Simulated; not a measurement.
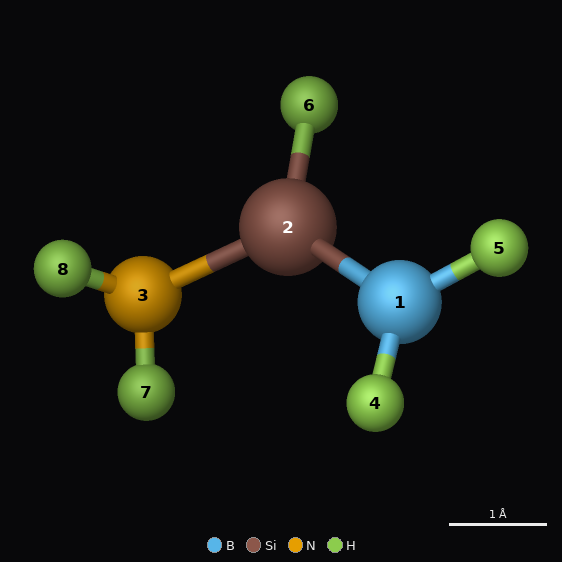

Numbered structure. Charge −1, singlet. Computed geometry: PBE0-D4/def2-TZVPD optimisation. No frequency run is at hand to confirm it as a minimum.

Give the bond lengths.

```csv
bond,length (Å)
B1–Si2,1.852
B1–H4,1.211
B1–H5,1.211
Si2–N3,1.792
Si2–H6,1.502
N3–H7,1.012
N3–H8,1.012
```

Time and hardware: the PBE0-D4/def2-TZVPD run behind this (8 atoms in its input) took 35 s on 2 threads of Arm Neoverse V1. The host was shared, and the program was a development build.
